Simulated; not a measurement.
# Run report: Si$_{3}$H$_{5}$OF, molecular dynamics (part 1 of 3)

The run: molecular dynamics of Si$_{3}$H$_{5}$OF. Method and program: RHF/6-31G*.

It belongs to a series of runs on one base structure; here: dynamics from the start. Figures and captions count atoms from 1; the log counts them from 0 in places.

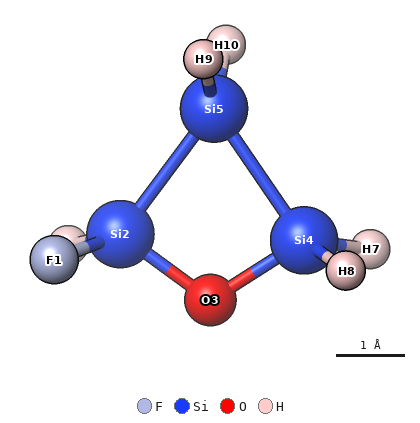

The structure as given in the input (ball-and-stick view, seen on its broad side; atoms are numbered from 1 in the order of the input). Bond lengths as drawn: F–Si 1.59 Å, H–Si 1.47 to 1.48 Å, O–Si 1.65 to 1.68 Å and Si–Si 2.35 to 2.36 Å.

Key numbers

- outcome: finished
- mean temperature over the second half: 754 K
- trajectory: 300 steps, 150 fs
- ensemble: nvt_langevin
- temperature in the input: 700.0 K
- time step: 0.5 fs
- potential energy (last step): −28410.2066 eV
- mean-field energy (last step): −28410.2066 eV
- largest force (length of the vector) (last step): 3.715 eV/Å
- hardware: 1 thread of Arm Neoverse V1, 24 GiB of memory available, shared host
- wall time: 13 min
- peak memory: 0.19 GiB

So short a trajectory is not equilibrated. The logged temperature at the start can lie below the typed one, since it is counted over all degrees of freedom.

The input
```yaml
crystal:
  periodic: [false, false, false]
  atoms:
    - { symbol: F, position_ang: [-0.807917, -0.359603, 2.506933] }
    - { symbol: Si, position_ang: [-1.016106, 0.183238, 1.023488] }
    - { symbol: O, position_ang: [-1.026414, -1.068923, -0.054537] }
    - { symbol: Si, position_ang: [0.305061, -0.990953, -1.077532] }
    - { symbol: Si, position_ang: [0.925217, 1.024715, -0.007602] }
    - { symbol: H, position_ang: [-2.292987, 0.90608, 1.020392] }
    - { symbol: H, position_ang: [-0.12546, -0.910852, -2.483588] }
    - { symbol: H, position_ang: [1.177107, -2.164918, -0.90667] }
    - { symbol: H, position_ang: [2.173384, 1.065647, 0.776189] }
    - { symbol: H, position_ang: [0.771115, 2.264469, -0.794172] }
basis:
  gaussian: { orbitals: "6-31G*" }
hamiltonian:
  xc: hf
md:
  timestep: 0.5
  n_steps: 300
  ensemble: nvt_langevin
  temperature: 700.0
  initial_velocities: maxwell_boltzmann
  seed: 147558
  friction: 0.05
```

Command:
```bash
dft run input.yaml --threads 1 --pin off --max-ram 2048MiB --backend cpu --events-out ev --progress --plain --runs-dir out
```

Log
```
Engine: dft, aarch64-unknown-linux-gnu
Functional definition: HF
  exchange = exact_x
  correlation = 0
964 factors; integrals over basis functions are off by at most 6.6e-4 eV
mean field evaluation 1: about -28407.1229 eV, gradient 4.1e1 eV
mean field evaluation 2: about -28407.2102 eV, gradient 4.1e1 eV
mean field evaluation 4: about -28410.9576 eV, gradient 3.3e0 eV
mean field evaluation 8: about -28411.0101 eV, gradient 3.2e-4 eV
mean field -28411.01013115 eV, -1044.0853646456 hartree, gradient 2.6e-5 eV, S^2 0.000000; 0 other end points of the search recorded, 0 dependent functions left out
the calculation of the forces begins
reference -28411.01013115 eV, -1044.0853646456 hartree; 32, 32 occupied and 65, 65 virtual orbitals, 964 factors
md step     0: t =     0.00 fs  T =   630.0 K  F+E_penalty+E_count = -28411.01013115 eV  E_kin = 0.814338 eV  (31 SCF iters)
these checks for a lower state are left out or cut short: starts, cluster_reference, orbital_swaps, neighbouring_geometries, increment
964 factors; integrals over basis functions are off by at most 6.4e-4 eV
mean field evaluation 16: about -28410.9944 eV, gradient 1.2e-3 eV
mean field -28410.99436456 eV, -1044.0847852341 hartree, gradient 1.4e-5 eV, S^2 0.000000; 0 other end points of the search recorded, 0 dependent functions left out
the calculation of the forces begins
reference -28410.99436456 eV, -1044.0847852341 hartree; 32, 32 occupied and 65, 65 virtual orbitals, 964 factors
md step     1: t =     0.50 fs  T =   628.5 K  F+E_penalty+E_count = -28410.99436456 eV  E_kin = 0.812414 eV  (33 SCF iters)
[... from here on the SCF iterations and repeated set-up lines of each step are left out, up to the last step ...]
md step     2: t =     1.00 fs  T =   632.5 K  F+E_penalty+E_count = -28410.94756131 eV  E_kin = 0.817577 eV  (33 SCF iters)
md step     3: t =     1.50 fs  T =   548.7 K  F+E_penalty+E_count = -28410.87683822 eV  E_kin = 0.709232 eV  (33 SCF iters)
md step     4: t =     2.00 fs  T =   491.2 K  F+E_penalty+E_count = -28410.79361113 eV  E_kin = 0.634876 eV  (33 SCF iters)
md step     5: t =     2.50 fs  T =   425.8 K  F+E_penalty+E_count = -28410.70939514 eV  E_kin = 0.550428 eV  (25 SCF iters)
md step     6: t =     3.00 fs  T =   308.2 K  F+E_penalty+E_count = -28410.63333458 eV  E_kin = 0.398366 eV  (25 SCF iters)
md step     7: t =     3.50 fs  T =   226.4 K  F+E_penalty+E_count = -28410.57994949 eV  E_kin = 0.292647 eV  (25 SCF iters)
md step     8: t =     4.00 fs  T =   184.9 K  F+E_penalty+E_count = -28410.55733092 eV  E_kin = 0.239042 eV  (26 SCF iters)
md step     9: t =     4.50 fs  T =   271.5 K  F+E_penalty+E_count = -28410.56521296 eV  E_kin = 0.350887 eV  (25 SCF iters)
md step    10: t =     5.00 fs  T =   289.7 K  F+E_penalty+E_count = -28410.59396750 eV  E_kin = 0.374500 eV  (25 SCF iters)
md step    11: t =     5.50 fs  T =   332.3 K  F+E_penalty+E_count = -28410.62857247 eV  E_kin = 0.429565 eV  (25 SCF iters)
md step    12: t =     6.00 fs  T =   460.1 K  F+E_penalty+E_count = -28410.66601786 eV  E_kin = 0.594775 eV  (25 SCF iters)
md step    13: t =     6.50 fs  T =   486.1 K  F+E_penalty+E_count = -28410.69907087 eV  E_kin = 0.628277 eV  (33 SCF iters)
md step    14: t =     7.00 fs  T =   602.2 K  F+E_penalty+E_count = -28410.71564084 eV  E_kin = 0.778412 eV  (33 SCF iters)
md step    15: t =     7.50 fs  T =   587.9 K  F+E_penalty+E_count = -28410.71003114 eV  E_kin = 0.759859 eV  (33 SCF iters)
md step    16: t =     8.00 fs  T =   503.7 K  F+E_penalty+E_count = -28410.68694560 eV  E_kin = 0.651020 eV  (33 SCF iters)
md step    17: t =     8.50 fs  T =   400.3 K  F+E_penalty+E_count = -28410.65128640 eV  E_kin = 0.517468 eV  (33 SCF iters)
md step    18: t =     9.00 fs  T =   377.7 K  F+E_penalty+E_count = -28410.60638421 eV  E_kin = 0.488272 eV  (26 SCF iters)
md step    19: t =     9.50 fs  T =   285.2 K  F+E_penalty+E_count = -28410.56092392 eV  E_kin = 0.368651 eV  (25 SCF iters)
md step    20: t =    10.00 fs  T =   224.7 K  F+E_penalty+E_count = -28410.53587851 eV  E_kin = 0.290397 eV  (25 SCF iters)
md step    21: t =    10.50 fs  T =   271.6 K  F+E_penalty+E_count = -28410.53539629 eV  E_kin = 0.351064 eV  (32 SCF iters)
md step    22: t =    11.00 fs  T =   276.7 K  F+E_penalty+E_count = -28410.54501406 eV  E_kin = 0.357678 eV  (25 SCF iters)
md step    23: t =    11.50 fs  T =   253.0 K  F+E_penalty+E_count = -28410.56075652 eV  E_kin = 0.327052 eV  (25 SCF iters)
md step    24: t =    12.00 fs  T =   259.5 K  F+E_penalty+E_count = -28410.58690025 eV  E_kin = 0.335456 eV  (25 SCF iters)
md step    25: t =    12.50 fs  T =   329.8 K  F+E_penalty+E_count = -28410.62737412 eV  E_kin = 0.426313 eV  (25 SCF iters)
md step    26: t =    13.00 fs  T =   414.7 K  F+E_penalty+E_count = -28410.67653759 eV  E_kin = 0.536105 eV  (26 SCF iters)
md step    27: t =    13.50 fs  T =   519.5 K  F+E_penalty+E_count = -28410.72731384 eV  E_kin = 0.671455 eV  (26 SCF iters)
md step    28: t =    14.00 fs  T =   558.4 K  F+E_penalty+E_count = -28410.77097380 eV  E_kin = 0.721765 eV  (33 SCF iters)
md step    29: t =    14.50 fs  T =   605.1 K  F+E_penalty+E_count = -28410.79282796 eV  E_kin = 0.782141 eV  (33 SCF iters)
md step    30: t =    15.00 fs  T =   682.0 K  F+E_penalty+E_count = -28410.78964995 eV  E_kin = 0.881602 eV  (33 SCF iters)
md step    31: t =    15.50 fs  T =   692.2 K  F+E_penalty+E_count = -28410.76364359 eV  E_kin = 0.894732 eV  (33 SCF iters)
md step    32: t =    16.00 fs  T =   695.1 K  F+E_penalty+E_count = -28410.72274672 eV  E_kin = 0.898506 eV  (33 SCF iters)
md step    33: t =    16.50 fs  T =   773.0 K  F+E_penalty+E_count = -28410.67162700 eV  E_kin = 0.999216 eV  (33 SCF iters)
md step    34: t =    17.00 fs  T =   805.1 K  F+E_penalty+E_count = -28410.61005251 eV  E_kin = 1.040736 eV  (33 SCF iters)
md step    35: t =    17.50 fs  T =   674.6 K  F+E_penalty+E_count = -28410.55151930 eV  E_kin = 0.872035 eV  (32 SCF iters)
md step    36: t =    18.00 fs  T =   601.9 K  F+E_penalty+E_count = -28410.51145839 eV  E_kin = 0.777999 eV  (25 SCF iters)
md step    37: t =    18.50 fs  T =   707.1 K  F+E_penalty+E_count = -28410.47895905 eV  E_kin = 0.913958 eV  (32 SCF iters)
md step    38: t =    19.00 fs  T =   596.8 K  F+E_penalty+E_count = -28410.43990379 eV  E_kin = 0.771363 eV  (32 SCF iters)
md step    39: t =    19.50 fs  T =   547.8 K  F+E_penalty+E_count = -28410.40604770 eV  E_kin = 0.708048 eV  (25 SCF iters)
md step    40: t =    20.00 fs  T =   528.3 K  F+E_penalty+E_count = -28410.38249709 eV  E_kin = 0.682827 eV  (25 SCF iters)
md step    41: t =    20.50 fs  T =   515.5 K  F+E_penalty+E_count = -28410.36865946 eV  E_kin = 0.666305 eV  (25 SCF iters)
md step    42: t =    21.00 fs  T =   508.3 K  F+E_penalty+E_count = -28410.36878988 eV  E_kin = 0.657081 eV  (25 SCF iters)
md step    43: t =    21.50 fs  T =   501.2 K  F+E_penalty+E_count = -28410.37742184 eV  E_kin = 0.647837 eV  (25 SCF iters)
md step    44: t =    22.00 fs  T =   482.3 K  F+E_penalty+E_count = -28410.38842553 eV  E_kin = 0.623468 eV  (32 SCF iters)
md step    45: t =    22.50 fs  T =   434.5 K  F+E_penalty+E_count = -28410.39926275 eV  E_kin = 0.561686 eV  (26 SCF iters)
md step    46: t =    23.00 fs  T =   483.4 K  F+E_penalty+E_count = -28410.40874592 eV  E_kin = 0.624874 eV  (26 SCF iters)
md step    47: t =    23.50 fs  T =   436.8 K  F+E_penalty+E_count = -28410.41555729 eV  E_kin = 0.564634 eV  (26 SCF iters)
md step    48: t =    24.00 fs  T =   472.8 K  F+E_penalty+E_count = -28410.41620049 eV  E_kin = 0.611166 eV  (33 SCF iters)
md step    49: t =    24.50 fs  T =   533.5 K  F+E_penalty+E_count = -28410.40211454 eV  E_kin = 0.689624 eV  (33 SCF iters)
md step    50: t =    25.00 fs  T =   554.5 K  F+E_penalty+E_count = -28410.37377900 eV  E_kin = 0.716808 eV  (33 SCF iters)
md step    51: t =    25.50 fs  T =   536.0 K  F+E_penalty+E_count = -28410.34170878 eV  E_kin = 0.692877 eV  (33 SCF iters)
md step    52: t =    26.00 fs  T =   528.9 K  F+E_penalty+E_count = -28410.30760961 eV  E_kin = 0.683682 eV  (33 SCF iters)
md step    53: t =    26.50 fs  T =   452.9 K  F+E_penalty+E_count = -28410.27034698 eV  E_kin = 0.585438 eV  (33 SCF iters)
md step    54: t =    27.00 fs  T =   505.7 K  F+E_penalty+E_count = -28410.23770122 eV  E_kin = 0.653727 eV  (26 SCF iters)
md step    55: t =    27.50 fs  T =   495.6 K  F+E_penalty+E_count = -28410.23617644 eV  E_kin = 0.640591 eV  (26 SCF iters)
md step    56: t =    28.00 fs  T =   538.4 K  F+E_penalty+E_count = -28410.26636722 eV  E_kin = 0.695918 eV  (26 SCF iters)
md step    57: t =    28.50 fs  T =   655.7 K  F+E_penalty+E_count = -28410.30260581 eV  E_kin = 0.847531 eV  (33 SCF iters)
md step    58: t =    29.00 fs  T =   743.2 K  F+E_penalty+E_count = -28410.34203188 eV  E_kin = 0.960605 eV  (33 SCF iters)
md step    59: t =    29.50 fs  T =   662.5 K  F+E_penalty+E_count = -28410.37384629 eV  E_kin = 0.856288 eV  (33 SCF iters)
md step    60: t =    30.00 fs  T =   674.8 K  F+E_penalty+E_count = -28410.38939371 eV  E_kin = 0.872284 eV  (33 SCF iters)
md step    61: t =    30.50 fs  T =   593.2 K  F+E_penalty+E_count = -28410.39364869 eV  E_kin = 0.766720 eV  (33 SCF iters)
md step    62: t =    31.00 fs  T =   612.0 K  F+E_penalty+E_count = -28410.38860218 eV  E_kin = 0.791054 eV  (33 SCF iters)
md step    63: t =    31.50 fs  T =   537.3 K  F+E_penalty+E_count = -28410.37705258 eV  E_kin = 0.694505 eV  (33 SCF iters)
md step    64: t =    32.00 fs  T =   615.5 K  F+E_penalty+E_count = -28410.36545896 eV  E_kin = 0.795571 eV  (33 SCF iters)
md step    65: t =    32.50 fs  T =   589.1 K  F+E_penalty+E_count = -28410.35533906 eV  E_kin = 0.761447 eV  (32 SCF iters)
md step    66: t =    33.00 fs  T =   601.1 K  F+E_penalty+E_count = -28410.34769024 eV  E_kin = 0.776939 eV  (33 SCF iters)
md step    67: t =    33.50 fs  T =   628.5 K  F+E_penalty+E_count = -28410.34278947 eV  E_kin = 0.812404 eV  (33 SCF iters)
md step    68: t =    34.00 fs  T =   666.1 K  F+E_penalty+E_count = -28410.34409197 eV  E_kin = 0.860998 eV  (33 SCF iters)
md step    69: t =    34.50 fs  T =   580.2 K  F+E_penalty+E_count = -28410.35267633 eV  E_kin = 0.749978 eV  (26 SCF iters)
md step    70: t =    35.00 fs  T =   610.6 K  F+E_penalty+E_count = -28410.36944811 eV  E_kin = 0.789323 eV  (26 SCF iters)
md step    71: t =    35.50 fs  T =   707.3 K  F+E_penalty+E_count = -28410.39156642 eV  E_kin = 0.914215 eV  (26 SCF iters)
md step    72: t =    36.00 fs  T =   729.0 K  F+E_penalty+E_count = -28410.41561055 eV  E_kin = 0.942337 eV  (26 SCF iters)
md step    73: t =    36.50 fs  T =   770.5 K  F+E_penalty+E_count = -28410.44202604 eV  E_kin = 0.996005 eV  (26 SCF iters)
md step    74: t =    37.00 fs  T =   772.7 K  F+E_penalty+E_count = -28410.46631795 eV  E_kin = 0.998802 eV  (33 SCF iters)
md step    75: t =    37.50 fs  T =   783.7 K  F+E_penalty+E_count = -28410.48198089 eV  E_kin = 1.013050 eV  (33 SCF iters)
md step    76: t =    38.00 fs  T =   662.0 K  F+E_penalty+E_count = -28410.48787481 eV  E_kin = 0.855709 eV  (33 SCF iters)
md step    77: t =    38.50 fs  T =   651.7 K  F+E_penalty+E_count = -28410.48851209 eV  E_kin = 0.842423 eV  (33 SCF iters)
md step    78: t =    39.00 fs  T =   642.3 K  F+E_penalty+E_count = -28410.48058192 eV  E_kin = 0.830189 eV  (33 SCF iters)
md step    79: t =    39.50 fs  T =   511.9 K  F+E_penalty+E_count = -28410.46169826 eV  E_kin = 0.661738 eV  (33 SCF iters)
md step    80: t =    40.00 fs  T =   515.8 K  F+E_penalty+E_count = -28410.42979914 eV  E_kin = 0.666695 eV  (25 SCF iters)
md step    81: t =    40.50 fs  T =   506.5 K  F+E_penalty+E_count = -28410.38321461 eV  E_kin = 0.654638 eV  (26 SCF iters)
md step    82: t =    41.00 fs  T =   618.0 K  F+E_penalty+E_count = -28410.32864687 eV  E_kin = 0.798874 eV  (26 SCF iters)
md step    83: t =    41.50 fs  T =   584.4 K  F+E_penalty+E_count = -28410.27638917 eV  E_kin = 0.755358 eV  (26 SCF iters)
md step    84: t =    42.00 fs  T =   616.2 K  F+E_penalty+E_count = -28410.22936650 eV  E_kin = 0.796564 eV  (26 SCF iters)
md step    85: t =    42.50 fs  T =   546.8 K  F+E_penalty+E_count = -28410.19774848 eV  E_kin = 0.706825 eV  (25 SCF iters)
md step    86: t =    43.00 fs  T =   637.4 K  F+E_penalty+E_count = -28410.18841067 eV  E_kin = 0.823945 eV  (25 SCF iters)
md step    87: t =    43.50 fs  T =   646.3 K  F+E_penalty+E_count = -28410.19596064 eV  E_kin = 0.835353 eV  (26 SCF iters)
md step    88: t =    44.00 fs  T =   592.6 K  F+E_penalty+E_count = -28410.21474993 eV  E_kin = 0.766000 eV  (32 SCF iters)
md step    89: t =    44.50 fs  T =   479.4 K  F+E_penalty+E_count = -28410.23791681 eV  E_kin = 0.619627 eV  (33 SCF iters)
md step    90: t =    45.00 fs  T =   496.0 K  F+E_penalty+E_count = -28410.25808975 eV  E_kin = 0.641132 eV  (33 SCF iters)
md step    91: t =    45.50 fs  T =   518.9 K  F+E_penalty+E_count = -28410.26566312 eV  E_kin = 0.670756 eV  (33 SCF iters)
md step    92: t =    46.00 fs  T =   621.6 K  F+E_penalty+E_count = -28410.25939422 eV  E_kin = 0.803523 eV  (33 SCF iters)
md step    93: t =    46.50 fs  T =   550.3 K  F+E_penalty+E_count = -28410.23468177 eV  E_kin = 0.711326 eV  (33 SCF iters)
md step    94: t =    47.00 fs  T =   606.7 K  F+E_penalty+E_count = -28410.19664285 eV  E_kin = 0.784192 eV  (33 SCF iters)
md step    95: t =    47.50 fs  T =   552.4 K  F+E_penalty+E_count = -28410.15216431 eV  E_kin = 0.713989 eV  (33 SCF iters)
md step    96: t =    48.00 fs  T =   542.0 K  F+E_penalty+E_count = -28410.11188650 eV  E_kin = 0.700617 eV  (33 SCF iters)
md step    97: t =    48.50 fs  T =   514.2 K  F+E_penalty+E_count = -28410.08955623 eV  E_kin = 0.664649 eV  (25 SCF iters)
md step    98: t =    49.00 fs  T =   548.7 K  F+E_penalty+E_count = -28410.09145301 eV  E_kin = 0.709302 eV  (25 SCF iters)
md step    99: t =    49.50 fs  T =   537.2 K  F+E_penalty+E_count = -28410.11018523 eV  E_kin = 0.694394 eV  (25 SCF iters)
md step   100: t =    50.00 fs  T =   555.4 K  F+E_penalty+E_count = -28410.13650233 eV  E_kin = 0.717864 eV  (25 SCF iters)
md step   101: t =    50.50 fs  T =   599.9 K  F+E_penalty+E_count = -28410.16968256 eV  E_kin = 0.775405 eV  (33 SCF iters)
md step   102: t =    51.00 fs  T =   728.8 K  F+E_penalty+E_count = -28410.20297686 eV  E_kin = 0.942066 eV  (33 SCF iters)
md step   103: t =    51.50 fs  T =   647.0 K  F+E_penalty+E_count = -28410.23856697 eV  E_kin = 0.836319 eV  (33 SCF iters)
md step   104: t =    52.00 fs  T =   699.9 K  F+E_penalty+E_count = -28410.27613543 eV  E_kin = 0.904689 eV  (33 SCF iters)
md step   105: t =    52.50 fs  T =   617.6 K  F+E_penalty+E_count = -28410.30882270 eV  E_kin = 0.798355 eV  (33 SCF iters)
md step   106: t =    53.00 fs  T =   644.2 K  F+E_penalty+E_count = -28410.33395262 eV  E_kin = 0.832705 eV  (33 SCF iters)
md step   107: t =    53.50 fs  T =   700.0 K  F+E_penalty+E_count = -28410.34449817 eV  E_kin = 0.904775 eV  (33 SCF iters)
md step   108: t =    54.00 fs  T =   622.8 K  F+E_penalty+E_count = -28410.33247290 eV  E_kin = 0.804997 eV  (33 SCF iters)
md step   109: t =    54.50 fs  T =   576.6 K  F+E_penalty+E_count = -28410.30602750 eV  E_kin = 0.745364 eV  (33 SCF iters)
md step   110: t =    55.00 fs  T =   475.0 K  F+E_penalty+E_count = -28410.28122572 eV  E_kin = 0.613936 eV  (26 SCF iters)
md step   111: t =    55.50 fs  T =   471.0 K  F+E_penalty+E_count = -28410.26893389 eV  E_kin = 0.608853 eV  (25 SCF iters)
md step   112: t =    56.00 fs  T =   487.9 K  F+E_penalty+E_count = -28410.26766425 eV  E_kin = 0.630699 eV  (25 SCF iters)
md step   113: t =    56.50 fs  T =   456.6 K  F+E_penalty+E_count = -28410.27937339 eV  E_kin = 0.590211 eV  (25 SCF iters)
md step   114: t =    57.00 fs  T =   486.9 K  F+E_penalty+E_count = -28410.31060376 eV  E_kin = 0.629329 eV  (26 SCF iters)
md step   115: t =    57.50 fs  T =   541.2 K  F+E_penalty+E_count = -28410.35440516 eV  E_kin = 0.699606 eV  (26 SCF iters)
md step   116: t =    58.00 fs  T =   622.3 K  F+E_penalty+E_count = -28410.40861641 eV  E_kin = 0.804435 eV  (26 SCF iters)
md step   117: t =    58.50 fs  T =   733.3 K  F+E_penalty+E_count = -28410.46494863 eV  E_kin = 0.947898 eV  (33 SCF iters)
md step   118: t =    59.00 fs  T =   801.9 K  F+E_penalty+E_count = -28410.50579845 eV  E_kin = 1.036522 eV  (33 SCF iters)
md step   119: t =    59.50 fs  T =   737.5 K  F+E_penalty+E_count = -28410.52545698 eV  E_kin = 0.953257 eV  (33 SCF iters)
md step   120: t =    60.00 fs  T =   755.0 K  F+E_penalty+E_count = -28410.52732291 eV  E_kin = 0.975894 eV  (33 SCF iters)
md step   121: t =    60.50 fs  T =   707.0 K  F+E_penalty+E_count = -28410.50695789 eV  E_kin = 0.913910 eV  (33 SCF iters)
md step   122: t =    61.00 fs  T =   665.8 K  F+E_penalty+E_count = -28410.46417405 eV  E_kin = 0.860640 eV  (33 SCF iters)
md step   123: t =    61.50 fs  T =   724.7 K  F+E_penalty+E_count = -28410.39753005 eV  E_kin = 0.936784 eV  (33 SCF iters)
```
